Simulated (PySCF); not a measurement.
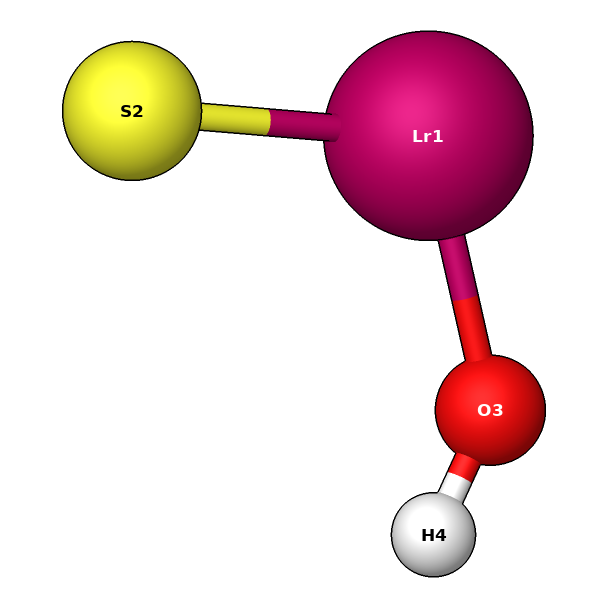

Every bond is drawn as one stick. The species is neutral and a spin singlet. The geometry was computed by an optimisation with PBE/RSC97/def2-SVP with core potentials. Level of theory: PBE/RSC97/def2-SVP, core potentials on Lr (PySCF 2.14.0).

List the Mayer bond orders of Lr1–S2, Lr1–O3, O3–H4.

```csv
bond,Mayer order,length (Å)
Lr1–S2,2.48,2.320
Lr1–O3,1.37,2.002
O3–H4,0.91,0.972
```

The search tried a few shapes and spins; others may lie lower.

The PySCF run behind this (4 atoms in its input) needed 3.1 min of wall time on 2 threads of AMD EPYC 7R43 (Zen 3). The host was shared, so the time is rough.
